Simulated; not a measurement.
# Ge2Sb: candidate structures

Aim: relax 2 candidate structures of Ge2Sb by the same steps and rank them by energy.

Program: an electronic-structure code. Level of theory: DFT PBE, scalar-relativistic, plane waves, PAW. These are calculated values, not measurements.

## (1) The starting structure

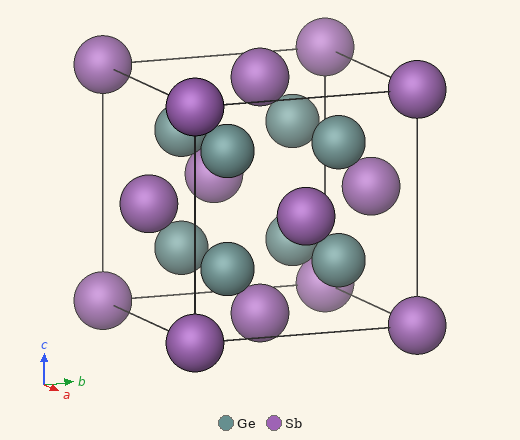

The starting structure, seen slightly off an axis (germanium teal, antimony purple). Atoms on the faces are drawn again on the opposite ones. The cell drawn here is the conventional one.

Coordinates:

```cif
data_structure
_symmetry_space_group_name_H-M 'Fm-3m'
_symmetry_Int_Tables_number 225
_cell_length_a 6.2832
_cell_length_b 6.2832
_cell_length_c 6.2832
_cell_angle_alpha 90.000
_cell_angle_beta 90.000
_cell_angle_gamma 90.000
_cell_volume 248.06
loop_
_atom_site_label
_atom_site_type_symbol
_atom_site_symmetry_multiplicity
_atom_site_Wyckoff_symbol
_atom_site_fract_x
_atom_site_fract_y
_atom_site_fract_z
_atom_site_occupancy
Ge1 Ge 8 c 0.25000 0.75000 0.75000 1
Sb1 Sb 4 a 0.00000 0.00000 0.00000 1
```

This is candidate A: anti-fluorite type (Fm-3m, No. 225).

## (2) Probe: one point at the start (candidate A)

input.yaml

```yaml
crystal:
  lattice:
    - [0.0, 3.141620966, 3.141620966]
    - [3.141620966, 0.0, 3.141620966]
    - [3.141620966, 3.141620966, 0.0]
  atoms:
    - { symbol: Ge, position: [0.25, 0.25, 0.25] }
    - { symbol: Ge, position: [0.75, 0.75, 0.75] }
    - { symbol: Sb, position: [0.0, 0.0, 0.0] }
basis:
  ecutwfc: 420
kpoints:
  mp_grid: { grid: [6, 6, 6] }
hamiltonian:
  xc: pbe
scf:
  occupations: { method: gaussian, width: 0.1 }
  lower_state_search: "off"
output:
  forces: true
  stress: true
  eigenvalues: true
```

Run with:

```sh
$ dft run input.yaml --threads 1 --pin off --max-ram 2560MiB --backend cpu --events-out ev --progress --plain --runs-dir out
```

Standard output (excerpt; [...] marks lines left out):

```text
Warning: RAYON_NUM_THREADS=1 ignored (pool sized by the plan → 1); use --threads N
[...]
Pseudopotentials: kind: paw
Pseudopotential: Ge, paw, valence charge 14, recommended cutoff 420 eV (normal), Ge.paw
Pseudopotential: Sb, paw, valence charge 15, recommended cutoff 420 eV (normal), Sb.paw
Functional definition: PBE
[...]
Crystal: 3 atoms, lattice volume = 62.014 Å³
Basis set: ecut = 420 eV, 1243 PW (Γ), exchange–correlation on 60×60×60 points (8 copies of the dense FFT grid, shifted against one another)
Bands: 26, of which v1, the nominal top of the filled ones, is band 22 counted from 1 (21 counted from 0)
Symmetry: 48 space group operations
Space group: Fm-3m (ITA 225), of the structure as read, at distance tolerance 4.0e-5 Å
[...]
SCF iter   7: F=-15072.283892 eV  HF=-15072.283892 eV  |F-HF|=3.41e-9  |Δ(HF+E_count)|=   2.59e-8  Δρ=2.41e-6  dr2=4.33e-9  ethr=2.33e-10  ⟨swp⟩=5.4  Hψ=1462  notcnv=0
[...]
SCF converged after 7 iterations
Free energy (F): -15072.283892 eV
[...]
E sigma→0 (E₀):  -15072.275411 eV
Entropy (-TS):   -0.016962 eV (-5.654 meV/atom)
Fermi energy:    12.263053 eV
[...]
--- Forces (eV/Å), atoms counted from 1 ---
  atom   1  Ge    -0.00000000     0.00000000     0.00000000
  atom   2  Ge     0.00000000     0.00000000     0.00000000
  atom   3  Sb    -0.00000000    -0.00000000    -0.00000000
[...]
--- Stress (GPa, compression-positive) ---
       21.375578      -0.000000       0.000000
       -0.000000      21.375578       0.000000
       -0.000000       0.000000      21.375578
  P = ⅓ Tr σ = 21.3756 GPa (213.756 kbar)
--- Band table (eV; the first three rows and the last of 16) ---
[... band rows left out ...]
[...]
```

Wall time 1.6 s (1 thread of Arm Neoverse V2, shared host); peak memory 0.32 GiB.

The probe gives pressure 21.4 GPa, largest force 0.00 eV/Å, gap on this mesh none (metal). Stress or forces are large, so a loose relaxation on a coarse mesh comes first.

[end of part 1 of 4]
